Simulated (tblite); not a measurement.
# C2H7GeNSi (SMILES N#[C][GeH2][CH2][SiH3]), step by step

Aim: a structure relaxation (GFN2-xTB), then vibrational wavenumbers, then the response to a field, then the charge distribution (GFN2-xTB) of C2H7GeNSi. 

Program for the calculation: tblite 0.8.0.

6 further runs of the same task are left out: 6 set aside as unsound or not needed.

### 1 Starting point

C2H7GeNSi has 12 atoms, charge 0, and is taken as a singlet. SMILES: `N#[C][GeH2][CH2][SiH3]`. The shape is built from the SMILES string. This is one conformer, not always the lowest. The run starts from this shape.

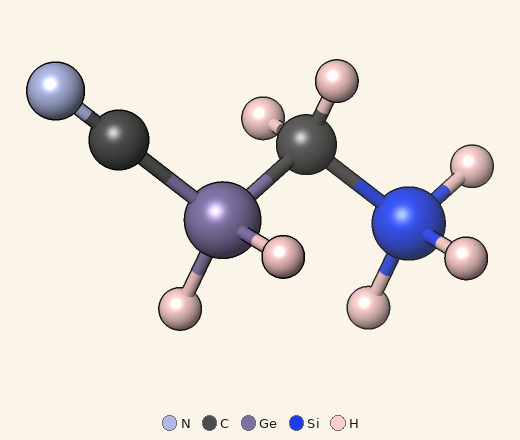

The structure, seen from a chosen angle (nitrogen light blue, carbon dark grey, germanium purple, silicon blue, hydrogen pink).

### 2 A geometry optimisation at GFN2-xTB (run 1)

The input, calc.py:

```python
import json
import numpy as np
from ase import Atoms
from rdkit import Chem
from rdkit.Chem import AllChem
from tblite.ase import TBLite
from ase.units import Hartree
from ase.units import Debye
from ase.optimize import BFGS

mol = Chem.AddHs(Chem.MolFromSmiles('N#[C][GeH2][CH2][SiH3]'))
AllChem.EmbedMolecule(mol, randomSeed=8511)
AllChem.UFFOptimizeMolecule(mol, maxIters=1000)
atoms = Atoms([a.GetSymbol() for a in mol.GetAtoms()], positions=mol.GetConformer().GetPositions())
start = atoms.get_positions()

atoms.calc = TBLite(method="GFN2-xTB", accuracy=0.1, verbosity=0)
opt = BFGS(atoms, trajectory="opt.traj", logfile="-")
done = opt.run(fmax=0.005, steps=500)
print("converged:", done, "after", opt.nsteps, "steps")
print(f"E: {atoms.get_potential_energy() / Hartree:.6f} Eh")
print(f"Dipole: {np.linalg.norm(atoms.get_dipole_moment()) / Debye:.4f} D")
print("Charges:", np.round(atoms.get_charges(), 4))
print("Final positions (angstrom):")
for a in atoms:
    print(f"{a.symbol:<2} {a.x:12.6f} {a.y:12.6f} {a.z:12.6f}")
print(f"largest displacement {np.linalg.norm(atoms.positions - start, axis=1).max():.4f} angstrom")
json.dump(dict(energy=atoms.get_potential_energy(), forces=atoms.get_forces().tolist(), dipole=atoms.get_dipole_moment().tolist(), charges=atoms.get_charges().tolist(),
               symbols=atoms.get_chemical_symbols(), start=start.tolist(), final=atoms.positions.tolist(), success=bool(done)), open("results.json", "w"))
```

On the command line:

```console
$ python calc.py
```

Output:

```text
Step     Time          Energy          fmax
BFGS:    0 hh:mm:ss     -390.619837        1.867857
BFGS:    1 hh:mm:ss     -390.591084        5.151350
BFGS:    2 hh:mm:ss     -390.686636        0.464011
BFGS:    3 hh:mm:ss     -390.695634        0.291591
BFGS:    4 hh:mm:ss     -390.710210        0.323946
BFGS:    5 hh:mm:ss     -390.714118        0.276649
BFGS:    6 hh:mm:ss     -390.720484        0.125112
BFGS:    7 hh:mm:ss     -390.721690        0.105175
BFGS:    8 hh:mm:ss     -390.724820        0.172950
BFGS:    9 hh:mm:ss     -390.726969        0.149635
BFGS:   10 hh:mm:ss     -390.728541        0.106039
BFGS:   11 hh:mm:ss     -390.729465        0.079251
BFGS:   12 hh:mm:ss     -390.730465        0.114645
BFGS:   13 hh:mm:ss     -390.731554        0.136544
BFGS:   14 hh:mm:ss     -390.732485        0.094491
BFGS:   15 hh:mm:ss     -390.733112        0.065821
BFGS:   16 hh:mm:ss     -390.733700        0.063351
BFGS:   17 hh:mm:ss     -390.734536        0.098516
BFGS:   18 hh:mm:ss     -390.735505        0.111200
BFGS:   19 hh:mm:ss     -390.736200        0.068932
BFGS:   20 hh:mm:ss     -390.736548        0.045811
BFGS:   21 hh:mm:ss     -390.736777        0.046483
BFGS:   22 hh:mm:ss     -390.737045        0.063691
BFGS:   23 hh:mm:ss     -390.737371        0.072971
BFGS:   24 hh:mm:ss     -390.737674        0.059420
BFGS:   25 hh:mm:ss     -390.737884        0.040224
BFGS:   26 hh:mm:ss     -390.738014        0.031757
BFGS:   27 hh:mm:ss     -390.738105        0.027763
BFGS:   28 hh:mm:ss     -390.738179        0.024389
BFGS:   29 hh:mm:ss     -390.738251        0.024933
BFGS:   30 hh:mm:ss     -390.738340        0.028995
BFGS:   31 hh:mm:ss     -390.738440        0.029500
BFGS:   32 hh:mm:ss     -390.738530        0.021508
BFGS:   33 hh:mm:ss     -390.738594        0.018710
BFGS:   34 hh:mm:ss     -390.738645        0.018403
BFGS:   35 hh:mm:ss     -390.738697        0.025142
BFGS:   36 hh:mm:ss     -390.738745        0.020812
BFGS:   37 hh:mm:ss     -390.738778        0.013005
BFGS:   38 hh:mm:ss     -390.738799        0.012622
BFGS:   39 hh:mm:ss     -390.738824        0.017286
BFGS:   40 hh:mm:ss     -390.738874        0.030234
BFGS:   41 hh:mm:ss     -390.738972        0.044217
BFGS:   42 hh:mm:ss     -390.739131        0.055721
BFGS:   43 hh:mm:ss     -390.739297        0.045637
BFGS:   44 hh:mm:ss     -390.739383        0.018893
BFGS:   45 hh:mm:ss     -390.739401        0.007898
BFGS:   46 hh:mm:ss     -390.739407        0.006787
BFGS:   47 hh:mm:ss     -390.739416        0.008851
BFGS:   48 hh:mm:ss     -390.739426        0.011291
BFGS:   49 hh:mm:ss     -390.739436        0.008199
BFGS:   50 hh:mm:ss     -390.739439        0.002921
converged: True after 50 steps
E: -14.359410 Eh
Dipole: 4.1879 D
Charges: [-0.2043  0.055   0.1266 -0.1888  0.4569 -0.0197 -0.0197  0.0352  0.0352
 -0.0941 -0.0911 -0.0911]
Final positions (angstrom):
N      3.807344     0.456714     1.050656
C      2.779571     0.002115     0.830644
Ge     1.042390    -0.725178     0.457694
C     -0.227752     0.735099     0.132709
Si    -1.987323     0.114439    -0.248097
H      1.245687    -1.630534    -0.723646
H      0.708758    -1.568069     1.655520
H      0.140151     1.338582    -0.698009
H     -0.245233     1.383416     1.009644
H     -2.838687     1.284178    -0.470942
H     -2.476305    -0.664687     0.891500
H     -1.948600    -0.726075    -1.446788
largest displacement 0.1728 angstrom
```

It took 0.72 s on 1 thread of AMD EPYC 9R45 (Zen 5), shared host; peak memory 0.14 GiB.

Step by step:

```
step  energy from the first frame kept (eV)  largest force (eV/Å)
   0                                 0.0000                1.8679
   3                                -0.0758                0.2916
   6                                -0.1006                0.1251
   9                                -0.1071                0.1496
  12                                -0.1106                0.1146
  15                                -0.1133                0.0658
  18                                -0.1157                0.1112
  21                                -0.1169                0.0465
  24                                -0.1178                0.0594
  27                                -0.1183                0.0278
  30                                -0.1185                0.0290
  33                                -0.1188                0.0187
  36                                -0.1189                0.0208
  39                                -0.1190                0.0173
  42                                -0.1193                0.0557
  45                                -0.1196                0.0079
  48                                -0.1196                0.0113
  50                                -0.1196                0.0029
```

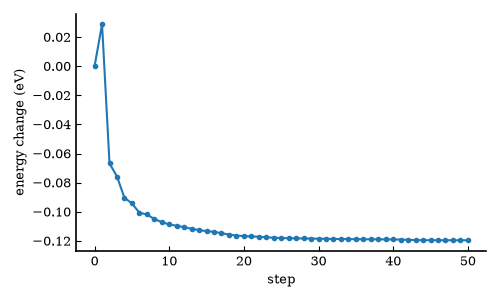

Energy along the run.

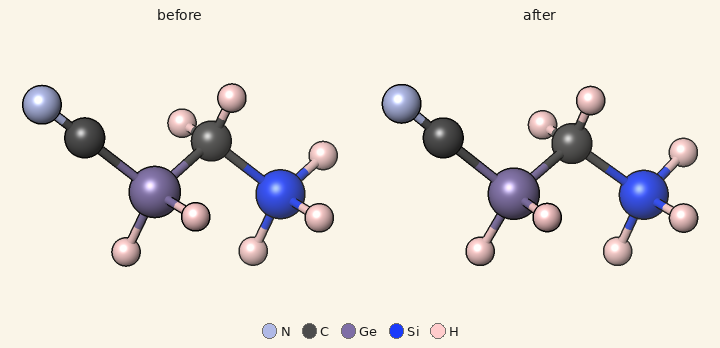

Before and after, at one scale.

After the run. Bond lengths: N1–C2 1.145 Å, C2–Ge3 1.920 Å, Ge3–C4 1.962 Å, C4–Si5 1.904 Å, Ge3–H6 1.502 Å, Ge3–H7 1.502 Å, C4–H8 1.091 Å, C4–H9 1.091 Å, Si5–H10 1.464 Å, Si5–H11 1.465 Å, Si5–H12 1.465 Å. Some angles: N1–C2–Ge3 178.9°, C2–Ge3–C4 109.6°, Ge3–C4–Si5 112.9°, C2–Ge3–H6 105.0°, C2–Ge3–H7 105.0°, C4–Ge3–H6 113.9°, C4–Ge3–H7 113.9°, Ge3–C4–H8 108.6°, Ge3–C4–H9 108.6°, Si5–C4–H8 109.9°.

### 3 The harmonic vibrations at GFN2-xTB (run 2)

The input, input.xyz:

```xyz
12

N      3.807344     0.456714     1.050656
C      2.779571     0.002115     0.830644
Ge     1.042390    -0.725178     0.457694
C     -0.227752     0.735099     0.132709
Si    -1.987323     0.114439    -0.248097
H      1.245687    -1.630534    -0.723646
H      0.708758    -1.568069     1.655520
H      0.140151     1.338582    -0.698009
H     -0.245233     1.383416     1.009644
H     -2.838687     1.284178    -0.470942
H     -2.476305    -0.664687     0.891500
H     -1.948600    -0.726075    -1.446788
```

The input, run.py:

```python
import json
import numpy as np
from ase.io import read
from tblite.ase import TBLite
from ase.units import kcal, mol as mol_
from ase.units import Debye
from ase.vibrations import Vibrations
from ase.thermochemistry import IdealGasThermo

molecule = read("input.xyz")
start = molecule.get_positions()

molecule.calc = TBLite(method="GFN2-xTB", accuracy=0.01, verbosity=0)
print(f"Potential energy: {molecule.get_potential_energy() / (kcal / mol_):.6f} kcal/mol")
print(f"Dipole: {np.linalg.norm(molecule.get_dipole_moment()) / Debye:.4f} D")
for a, q in zip(molecule, molecule.get_charges()):
    print(f"{a.symbol}{a.index + 1} {q:+.4f}")
vib = Vibrations(molecule, delta=0.01, nfree=2)
vib.run()
vib.summary()
nvib = 3 * len(molecule) - 6
keep = np.sort(np.argsort(np.abs(vib.get_energies()))[-nvib:])  # drop translations and rotations, keep imaginary modes
hnu = vib.get_energies()[keep]
thermo = IdealGasThermo(vib_energies=hnu, potentialenergy=molecule.get_potential_energy(), atoms=molecule, geometry="nonlinear",
                        symmetrynumber=1, spin=0.0, ignore_imag_modes=True)
G = thermo.get_gibbs_energy(temperature=500.0, pressure=101325.0)
H, S = thermo.get_enthalpy(500.0, verbose=False), thermo.get_entropy(500.0, 101325.0, verbose=False)
json.dump(dict(energy=molecule.get_potential_energy(), forces=molecule.get_forces().tolist(), dipole=molecule.get_dipole_moment().tolist(), charges=molecule.get_charges().tolist(),
               symbols=molecule.get_chemical_symbols(), start=start.tolist(), final=molecule.positions.tolist(), hnu=[[e.real, e.imag] for e in hnu], G=G, H=H, S=S, zpe=thermo.get_ZPE_correction()), open("results.json", "w"))
```

On the command line:

```console
$ python run.py
```

Output:

```text
Potential energy: -9010.665590 kcal/mol
Dipole: 4.1879 D
N1 -0.2043
C2 +0.0550
Ge3 +0.1266
C4 -0.1888
Si5 +0.4569
H6 -0.0197
H7 -0.0197
H8 +0.0352
H9 +0.0352
H10 -0.0941
H11 -0.0911
H12 -0.0911
---------------------
  #    meV     cm^-1
---------------------
  0    1.2i     10.0i
  1    0.5i      4.1i
  2    0.2i      1.9i
  3    0.0i      0.0i
  4    0.0       0.0
  5    0.0       0.1
  6    5.2      41.7
  7    8.7      70.1
  8   13.4     107.9
  9   19.2     155.1
 10   31.0     250.1
 11   39.4     318.0
 12   49.6     400.0
 13   57.6     464.3
 14   60.9     491.5
 15   61.3     494.8
 16   76.5     617.2
 17   77.5     625.0
 18   85.0     685.8
 19   90.1     726.6
 20   93.6     754.9
 21   95.8     773.0
 22   96.6     779.1
 23   97.9     789.3
 24  102.2     824.6
 25  123.8     998.8
 26  136.6    1102.1
 27  176.8    1425.8
 28  243.4    1962.8
 29  250.3    2018.9
 30  279.5    2254.4
 31  279.6    2255.5
 32  281.0    2266.1
 33  289.5    2335.3
 34  366.7    2957.5
 35  367.7    2965.5
---------------------
Zero-point energy: 1.978 eV
Enthalpy components at T = 500.00 K:
===============================
Enthalpy components at T = 500.00 K:
===============================
E_pot               -390.739 eV
E_ZPE                  1.978 eV
Cv_trans (0->T)        0.065 eV
Cv_rot (0->T)          0.065 eV
Cv_vib (0->T)          0.423 eV
-------------------------------
U                   -388.209 eV
===============================
(C_v -> C_p)           0.043 eV
-------------------------------
H                   -388.166 eV
===============================

Entropy components at T = 500.00 K and P = 101325.0 Pa:
=================================================
{"":15s}{"S":13s}     {"T*S:13s}
S_trans (1 bar)    0.0018836 eV/K        0.942 eV
S_rot              0.0012786 eV/K        0.639 eV
S_elec             0.0000000 eV/K        0.000 eV
S_vib              0.0017048 eV/K        0.852 eV
S (1 bar -> P)    -0.0000011 eV/K       -0.001 eV
-------------------------------------------------
S                  0.0048658 eV/K        2.433 eV
=================================================

Free energy components at T = 500.00 K and P = 101325.0 Pa:
=======================
    H       -388.166 eV
 -T*S         -2.433 eV
-----------------------
    G       -390.599 eV
=======================
```

Run time: 1.2 s. Hardware: 1 thread of AMD EPYC 9R45 (Zen 5), shared host.

### 4 The response to a field at GFN2-xTB (run 3)

input.xyz is that of step 3.

The input, run.py:

```python
# GFN2-xTB finite-field polarizability
import json
import numpy as np
from tblite.interface import Calculator
from tblite.library import ffi
from tblite.interface import symbols_to_numbers

symbols = list(map(str, np.loadtxt("input.xyz", skiprows=2, usecols=0, dtype=str, ndmin=1)))
numbers = np.array(symbols_to_numbers(symbols))
positions = np.loadtxt("input.xyz", skiprows=2, usecols=(1, 2, 3), ndmin=2) / 0.52917721

def dipole(field):
    xtb = Calculator("GFN2-xTB", numbers, positions, charge=0, uhf=0)
    xtb.set("verbosity", 0)
    xtb.set("accuracy", 0.01)
    xtb.add("electric-field", ffi.new("double[3]", list(field)))
    return xtb.singlepoint()

F = 0.001  # field step, atomic units
wfn = dipole([0.0, 0.0, 0.0])
alpha = np.array([(dipole(F * v).get('dipole') - dipole(-F * v).get('dipole')) / (2 * F) for v in np.eye(3)])
print(f"E = {wfn.get('energy'):.8f} Eh")
print("polarizability tensor (bohr^3)")
for row in alpha:
    print("".join(f"{v:12.4f}" for v in row))
w = np.linalg.eigvalsh((alpha + alpha.T) / 2)
print("principal values", np.round(w, 3), " isotropic %.3f" % w.mean())
out = {k: np.asarray(wfn.get(k)).tolist() for k in ("energy", "gradient", "charges", "dipole", "orbital-energies", "orbital-occupations")}
out.update(symbols=symbols, positions=(positions * 0.529177210903).tolist(), alpha=alpha.tolist())
json.dump(out, open("results.json", "w"))
```

On the command line:

```console
$ python run.py
```

Output:

```text
E = -14.35940964 Eh
polarizability tensor (bohr^3)
     96.9139      1.6489      8.0474
      1.6497     65.8346      0.2470
      8.0465      0.2469     62.8715
principal values [61.062 65.754 98.804]  isotropic 75.207
```

Wall time 0.14 s (1 thread of AMD EPYC 9R45 (Zen 5), shared host).

### 5 Energy and one-electron properties at GFN2-xTB (run 4)

Changes to input.xyz since step 4:

```diff
@@ -1,3 +1,3 @@
 12
-
+start geometry
 N      3.807344     0.456714     1.050656
```

The input, job.py:

```python
import json
import numpy as np
from tblite.interface import Calculator
from tblite.interface import symbols_to_numbers

symbols = list(map(str, np.loadtxt("input.xyz", skiprows=2, usecols=0, dtype=str, ndmin=1)))
numbers = np.array(symbols_to_numbers(symbols))
positions = np.loadtxt("input.xyz", skiprows=2, usecols=(1, 2, 3), ndmin=2) / 0.529177210903

def run(charge, uhf):
    calculator = Calculator("GFN2-xTB", numbers, positions, charge=charge, uhf=uhf)
    calculator.add("spin-polarization", 1.0)
    return calculator.singlepoint()

states = [[0, 0], [0, 2], [0, 4]]  # charge, unpaired electrons
runs = [run(q, n) for q, n in states]
e = np.array([x.get('energy') for x in runs])
for (q, n), x in zip(states, e):
    print(f"charge {q:+d}, {n} unpaired: E = {x:.8f} Eh, relative {(x - e[0]) * 627.5095:.4f} kcal/mol")
out = {k: np.asarray(runs[0].get(k)).tolist() for k in ("energy", "gradient", "charges", "dipole", "orbital-energies", "orbital-occupations")}
out.update(symbols=symbols, positions=(positions * 0.529177210903).tolist(), state_energies=e.tolist(), state_charges=[x.get("charges").tolist() for x in runs])
json.dump(out, open("results.json", "w"))
```

On the command line:

```console
$ python job.py
```

Output:

```text
------------------------------------------------------------
  cycle        total energy    energy error   density error
------------------------------------------------------------
      1     -14.16900011627  -1.4372673E+01   1.8886688E-01
      2     -14.27022309778  -1.0122298E-01   9.3727390E-02
      3     -14.29102998133  -2.0806884E-02   9.3433277E-02
      4     -14.35572102390  -6.4691043E-02   4.1635871E-02
      5     -14.35749706574  -1.7760418E-03   1.9412737E-02
      6     -14.35856983182  -1.0727661E-03   1.4425498E-02
      7     -14.35928455225  -7.1472044E-04   7.6869136E-03
      8     -14.35940093523  -1.1638298E-04   1.4615299E-03
      9     -14.35940611281  -5.1775825E-06   6.7717894E-04
     10     -14.35940947481  -3.3619946E-06   2.5188010E-04
     11     -14.35940958215  -1.0734077E-07   7.7986501E-05
     12     -14.35940963363  -5.1488973E-08   4.2259809E-05
     13     -14.35940964182  -8.1810754E-09   1.5121352E-05
------------------------------------------------------------

 total:                                   0.007 sec
------------------------------------------------------------
  cycle        total energy    energy error   density error
------------------------------------------------------------
      1     -13.76095737363  -1.3964631E+01   1.8603291E-01
      2     -13.55813498828   2.0282239E-01   2.5494657E-01
      3     -14.15668276589  -5.9854778E-01   1.0188542E-01
      4     -14.09567504650   6.1007719E-02   1.0849640E-01
      5     -14.16349389715  -6.7818851E-02   8.2594738E-02
      6     -14.11605539590   4.7438501E-02   8.1537525E-02
      7     -14.17953355563  -6.3478160E-02   5.7070762E-02
      8     -14.18667366946  -7.1401138E-03   4.8534207E-02
      9     -14.18021586454   6.4578049E-03   4.1691632E-02
     10     -14.18312484053  -2.9089760E-03   3.5376109E-02
     11     -14.18510750913  -1.9826686E-03   2.6714878E-02
     12     -14.18528836842  -1.8085929E-04   2.2336455E-02
     13     -14.18795464940  -2.6662810E-03   9.9429801E-03
     14     -14.18857942333  -6.2477393E-04   6.4221502E-03
     15     -14.18889133913  -3.1191580E-04   2.5449128E-03
     16     -14.18890396345  -1.2624326E-05   6.9697663E-04
     17     -14.18890415068  -1.8722560E-07   4.8061056E-04
     18     -14.18890554952  -1.3988396E-06   1.8133439E-04
     19     -14.18890572065  -1.7113137E-07   1.3513784E-04
     20     -14.18890582505  -1.0440329E-07   3.9850957E-05
     21     -14.18890583543  -1.0376052E-08   1.3372295E-05
------------------------------------------------------------

 total:                                   0.011 sec
------------------------------------------------------------
  cycle        total energy    energy error   density error
------------------------------------------------------------
      1     -12.94845936390  -1.3152133E+01   2.2702936E-01
      2     -1.322879754713   1.1625580E+01   5.4794635E-01
      3     -12.84786663609  -1.1524987E+01   2.2553306E-01
      4     -13.79606584105  -9.4819920E-01   1.6878626E-01
      5     -13.52030057024   2.7576527E-01   1.1242801E-01
      6     -13.25413588651   2.6616468E-01   1.7888070E-01
      7     -13.24193437145   1.2201515E-02   1.7135925E-01
      8     -13.17968706902   6.2247302E-02   1.7689787E-01
      9     -13.16793611596   1.1750953E-02   1.7794913E-01
     10     -13.15762554104   1.0310575E-02   1.7758271E-01
     11     -13.96090653105  -8.0328099E-01   1.2805786E-01
     12     -13.94390188266   1.7004648E-02   1.1985708E-01
     13     -13.93472850569   9.1733770E-03   1.1431376E-01
     14     -13.91924789664   1.5480609E-02   1.2336875E-01
     15     -13.91037571830   8.8721783E-03   1.3340182E-01
     16     -13.94457074709  -3.4195029E-02   1.0784692E-01
     17     -13.95678159810  -1.2210851E-02   9.1279606E-02
     18     -13.95698450150  -2.0290340E-04   9.0636597E-02
     19     -13.95137392045   5.6105810E-03   8.7869950E-02
     20     -13.95088976685   4.8415361E-04   8.7296501E-02
     21     -13.94406916523   6.8206016E-03   8.8534753E-02
     22     -13.94260755884   1.4616064E-03   9.3180873E-02
     23     -13.93473086159   7.8766973E-03   7.8262705E-02
     24     -13.97390141656  -3.9170555E-02   4.5665419E-02
     25     -13.97498466294  -1.0832464E-03   4.5204250E-02
     26     -13.98587211031  -1.0887447E-02   3.8231588E-02
     27     -13.98262211254   3.2499978E-03   4.3724656E-02
     28     -13.98487648128  -2.2543687E-03   3.8955669E-02
     29     -13.98974267230  -4.8661910E-03   2.5648933E-02
     30     -13.99139713648  -1.6544642E-03   2.1226473E-02
     31     -13.99327090253  -1.8737661E-03   1.3106566E-02
     32     -13.99478486875  -1.5139662E-03   6.3044675E-03
     33     -13.99495706075  -1.7219200E-04   4.1356220E-03
     34     -13.99508557362  -1.2851288E-04   2.3037239E-03
     35     -13.99510965405  -2.4080422E-05   1.2476953E-03
     36     -13.99510704795   2.6060946E-06   1.0779495E-03
     37     -13.99510802311  -9.7515809E-07   5.8928364E-04
     38     -13.99511066285  -2.6397374E-06   3.6665854E-04
     39     -13.99511072781  -6.4966860E-08   4.9440219E-04
     40     -13.99511068741   4.0401099E-08   4.2671736E-04
     41     -13.99511104365  -3.5624000E-07   2.8307062E-04
     42     -13.99511112247  -7.8820678E-08   2.2972574E-04
     43     -13.99511119050  -6.8029808E-08   1.1857471E-04
     44     -13.99511120231  -1.1802740E-08   5.4410719E-05
     45     -13.99511120941  -7.1062995E-09   2.3104310E-05
     46     -13.99511121051  -1.0955947E-09   1.3629149E-05
------------------------------------------------------------

 total:                                   0.025 sec
charge +0, 0 unpaired: E = -14.35940964 Eh, relative 0.0000 kcal/mol
charge +0, 2 unpaired: E = -14.18890584 Eh, relative 106.9928 kcal/mol
charge +0, 4 unpaired: E = -13.99511121 Eh, relative 228.6007 kcal/mol
```

Run time: 0.16 s. Hardware: 1 thread of AMD EPYC 9R45 (Zen 5), shared host.

Atomic charges (e):

```
atom  Mulliken
  N1    -0.204
  C2    +0.055
 Ge3    +0.127
  C4    -0.189
 Si5    +0.457
  H6    -0.020
  H7    -0.020
  H8    +0.035
  H9    +0.035
 H10    -0.094
 H11    -0.091
 H12    -0.091
```

### 6 Outcome

| quantity | value |
| --- | --- |
| run 1, GFN2-xTB: total energy at the end | -14.35941 Eh |
| run 1, GFN2-xTB: dipole moment | 4.19 D |
| run 2, GFN2-xTB: largest force on an atom | 0.003 eV/Å |
| run 2, GFN2-xTB: lowest harmonic wavenumber | 42 cm⁻¹ |
| run 2, GFN2-xTB: highest harmonic wavenumber | 2966 cm⁻¹ |
| run 2, GFN2-xTB: zero-point energy | 190.9 kJ/mol |
| run 2, GFN2-xTB: ideal-gas entropy at 500 K and 101325 Pa (symmetry number 1 as used) | 112.2 cal/(mol K) |
| run 3, GFN2-xTB: HOMO energy | -11.15 eV |
| run 3, GFN2-xTB: LUMO energy | -6.40 eV |
| run 3, GFN2-xTB: HOMO–LUMO gap | 4.75 eV |
| run 3, GFN2-xTB: mean static polarisability | 75.2 bohr³ |

In words: The optimisation (run 1, GFN2-xTB) took 50 steps and changed the energy by -0.120 eV. Mulliken charges (run 1, GFN2-xTB) run from -0.20 on N1 to +0.46 on Si5. All 30 modes (run 2, GFN2-xTB) are real, so the shape is a minimum at this level. Mulliken charges (run 2, GFN2-xTB) run from -0.20 on N1 to +0.46 on Si5. Mulliken charges (run 3, GFN2-xTB) run from -0.20 on N1 to +0.46 on Si5. Mulliken charges (run 4, GFN2-xTB) run from -0.20 on N1 to +0.46 on Si5.
